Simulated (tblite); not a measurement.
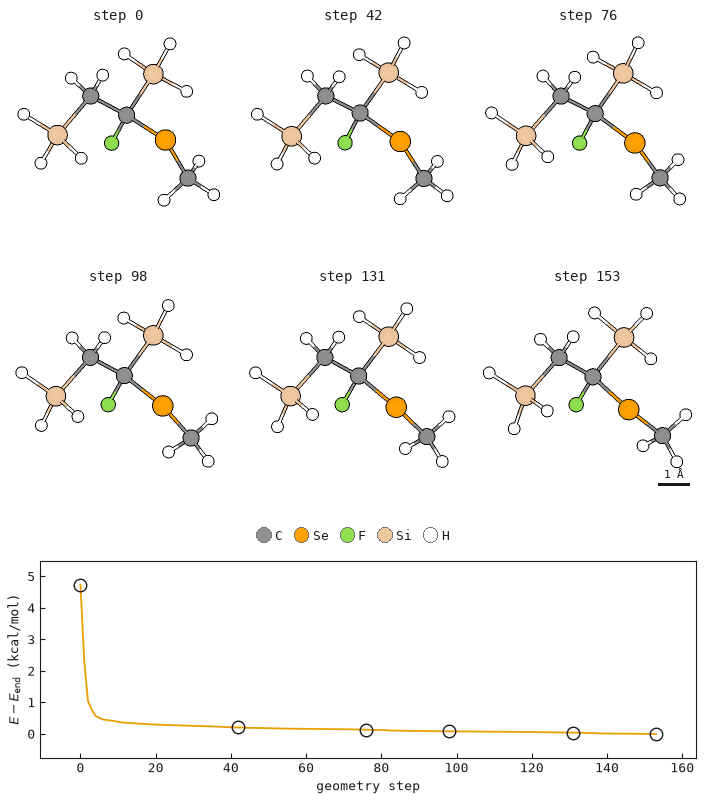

Frames of a relaxation of C₃H₁₁FSeSi₂, marked on the history of the run. The picture is a ball-and-stick view, seen at a tilt.

The calculation used GFN2-xTB geometry optimisation, gas phase (tblite). 

### What happens along the run?

The largest move after the best rigid fit is that of an H atom, 0.83 Å. Largest moves by element: H 0.83 Å, Se 0.36 Å, C 0.20 Å, F 0.18 Å, Si 0.14 Å. Some distances before and after: Se–Si 3.572 → 3.467 Å, C–Se 1.946 → 2.001 Å, C–Si 1.876 → 1.928 Å, C–C 1.549 → 1.515 Å. Among the angles between lasting bonds that change: Se–C–F 111.7° → 105.4°, Si–C–C 108.7° → 113.0°, C–Se–C 95.3° → 98.8°. Among other motions, groups turn about C–Se by about 25°. The energy falls by 4.74 kcal/mol in 153 geometry steps. From step 0 to 42: an H atom moves most (0.13 Å), energy −4.53 kcal/mol. From step 42 to 76: an H atom moves most (0.24 Å), energy −0.07 kcal/mol. From step 76 to 98: an H atom moves most (0.19 Å), energy −0.05 kcal/mol. From step 98 to 131: H atoms move most (0.16 Å), energy −0.04 kcal/mol. From step 131 to 153: an H atom moves most (0.22 Å), energy −0.04 kcal/mol.

The GFN2-xTB geometry optimisation behind this (18 atoms in its input) took 2.1 s (wall time) on one thread of Intel Xeon, with a peak memory of 0.18 GiB. The host was shared with other jobs, which can slow a run.
